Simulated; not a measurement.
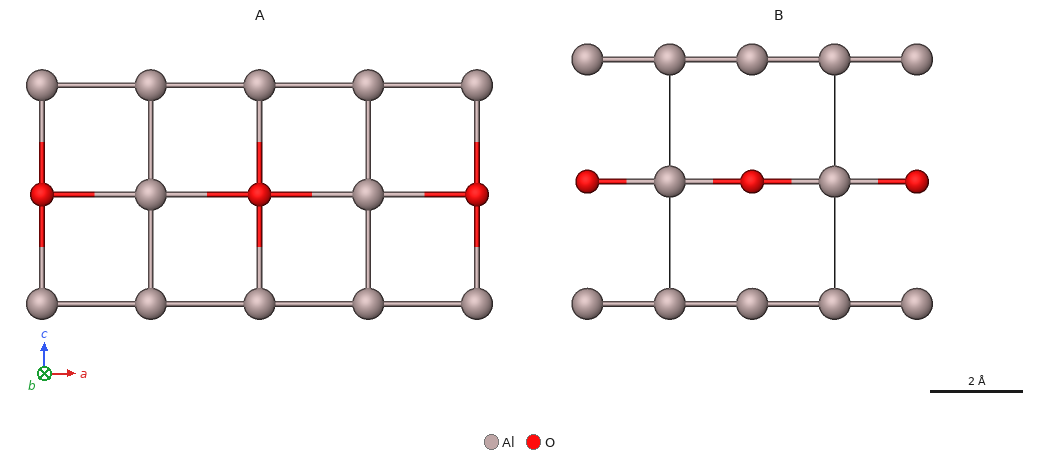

Two geometries of crystalline Al₃O₂ (a generated structure, set up in Pmmm) (coarse preliminary run), drawn at one scale. One is the start of a relaxation, the other its converged end. Style: ball-and-stick. Shown: the cell of the calculation, along the b axis.

Method: DFT PBE, scalar-relativistic, plane waves, PAW. Settings: plane-wave cutoff 420 eV; k-point mesh 6 × 4 × 4; occupations gaussian; smearing width 0.1 eV; collinear spin; cell and atoms relaxed; force threshold 0.04 eV/Å; at most 70 steps.

**Which of the two is the end point?**

Structure A is the relaxed one. No atom moves by more than 0.005 Å relative to the cell. The drawn cell changes as follows: a 3.621 → 4.779 Å (+32.0 %), b 4.455 → 3.734 Å (−16.2 %), c 5.371 → 4.803 Å (−10.6 %); the volume changes by −1.1 %. Among the contacts that change: Al–O 1.811 → 2.390 Å, Al–Al 1.811 → 2.390 Å, Al–Al 2.685 → 2.401 Å, Al–O 2.685 → 2.401 Å. The space group stays Pmmm (No. 47). After 13 accepted moves (17 points after the start) the energy has fallen by 1281 meV per atom. All forces vanish by symmetry, so only the cell relaxes. The pressure goes from 28.96 to 0.16 GPa. The line search rejected the trial step at point 11 of the run. At 3 points the geometry stayed and the basis and grid were re-selected for the new cell (energy shift of 57.0 meV per atom at most each time). The program noted that the starting moments weren't kept. The run may lie on a higher electronic state than the lowest, so the end point isn't shown to be the ground-state structure. The run took 2.1 min on 1 thread of Intel(R) Xeon(R) 6975P-C (Granite Rapids) (shared host), peak memory 0.54 GiB.
